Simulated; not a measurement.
# The potential across Nb(100)-p(2x2)-N, hollow site

A slab of Nb(100)-p(2x2)-N, hollow site between vacuum on both sides (PBE, 10 × 10 k-points in the plane). The curve is the electrostatic potential energy of an electron, averaged over planes parallel to the surface; zero is the Fermi level.

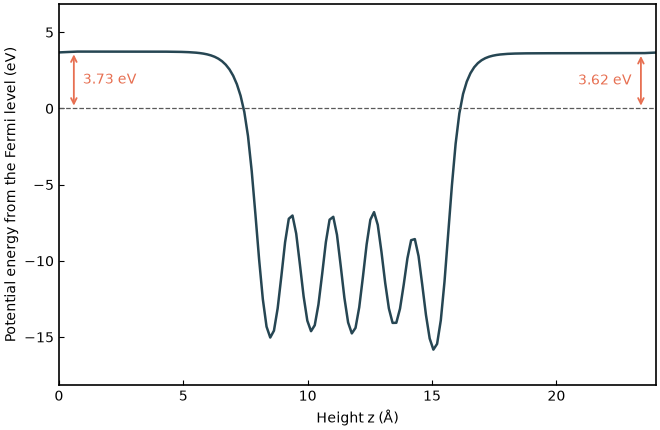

Away from the slab the potential is flat, and its height above the Fermi level is the work function: 3.62 eV on the upper face and 3.73 eV on the lower one. The difference of 0.11 eV is the step that the slab's dipole makes between its two sides. Near the atoms the curve depends on how their cores are smoothed; only its flat parts count here. With so few layers the work function can still change by about a tenth of an eV as the slab grows.

Unless a measurement is named, the values are calculated.

Measured cost: 2.3 min on 4 threads of Intel Xeon 6975P-C (Granite Rapids), shared host (SCF and DOS, PBE, Nb20N, 21 atoms, k-mesh 10×10×1, cutoff 420 eV).
